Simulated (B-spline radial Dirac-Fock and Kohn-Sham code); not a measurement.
Atomic Fm. Computed with a B-spline radial atomic code: Dirac partial waves in the static Dirac–Fock field with Furness–McCarthy exchange, no polarisation or absorption.

What should this plot look like? Differential cross section for elastic electron scattering against angle at 200 eV and 1.00 keV, computed at the marked angles.

At 200 eV the cross section is 115 bohr²/sr at 0°, 1.1 at 90° and 3.5 at 180°, with minima near 20°, 60°, 110° and 150°; the integral is 16.5 bohr². At 1.00 keV the cross section is 260 bohr²/sr at 0°, 0.32 at 90° and 1.1 at 180°, with minima near 70°, 110° and 150°; the integral is 12.0 bohr².

The result:

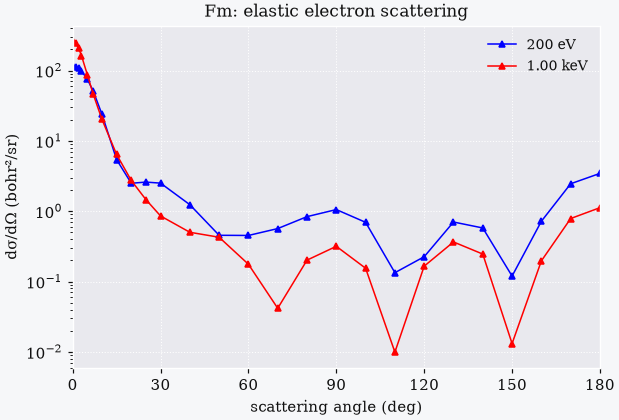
